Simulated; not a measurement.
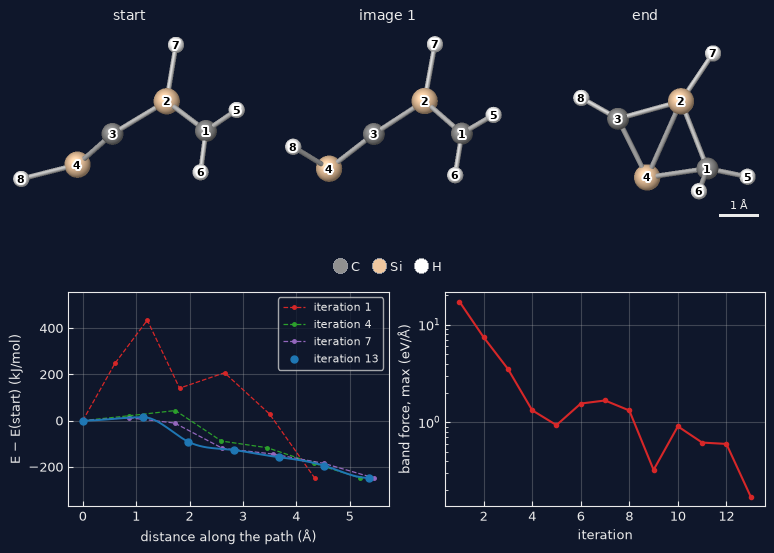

NEB run on C2H4Si2. Images are numbered from 0 (start) to 6 (end). The plot follows the band through its iterations. Style: ball-and-stick. Shown from a free direction.

These are results of UKS PBE-D4/def2-SVP, not measurements. Settings: 5 movable images; climbing image; force threshold 0.2 eV/Å; iteration limit 60; starting path through a guess of the saddle point.

Did the band converge, and can the barrier be trusted?

The run met only a loose threshold, so the barrier can't be trusted yet. The band converged in 13 iterations. The largest component of the band force went from 17 to 0.17 eV/Å. The climbing image converged on the top of the path. Its curvatures weren't checked. The force threshold is so loose that the height of the top is at best an upper bound. The first iteration put the highest image at 434.5 kJ/mol. The highest point, image 1, lies 14.8 kJ/mol above the start and 262.6 kJ/mol above the end; the end is at −247.8 kJ/mol relative to the start.

Time and hardware: the PBE-D4/def2-SVP path search behind this (8 atoms in its input) took 1.7 min of wall time on 2 threads of Intel Xeon Platinum 8488C (Sapphire Rapids), with a peak memory of 0.21 GiB. The host was shared, and the program was a development build.
